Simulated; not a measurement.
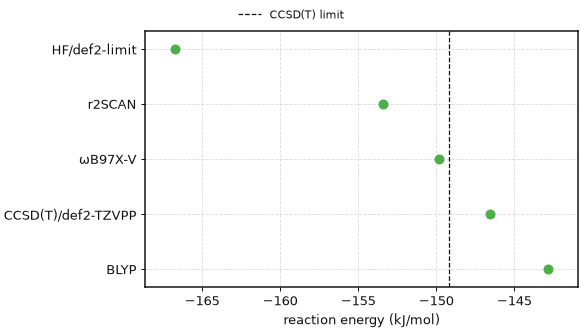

Electronic reaction energy of Al₂H₃SOF ([OH][Al]([SH])[AlH][F]) + HCl (Cl) → AlH₂SOCl ([OH][Al]([SH])[Cl]) + AlH₂F ([F][AlH2]) (SMILES in brackets) at several levels (functionals in def2-TZVPP unless a basis is named), isolated molecules at PBE0-D4 triple-zeta geometries, minima by their frequencies, no zero-point or thermal terms. The line is frozen-core CCSD(T) at the basis limit (MP2 extrapolated from triple and quadruple zeta, plus CCSD(T) less MP2 in a smaller set). No dispersion term is added to r2SCAN and BLYP. The distance of CCSD(T)/def2-TZVPP to the limit includes basis error.

**Which level comes closest to the line (CCSD(T) limit), and which misses most?**

Closest ωB97X-V (−149.8 kJ/mol), against −149.2 kJ/mol; farthest HF/def2-limit (−166.7 kJ/mol).

**What range do the values span, the line included?**

From −166.7 kJ/mol (HF/def2-limit) to −142.8 kJ/mol (BLYP).

Known limits of this run: one conformer of each flexible molecule.
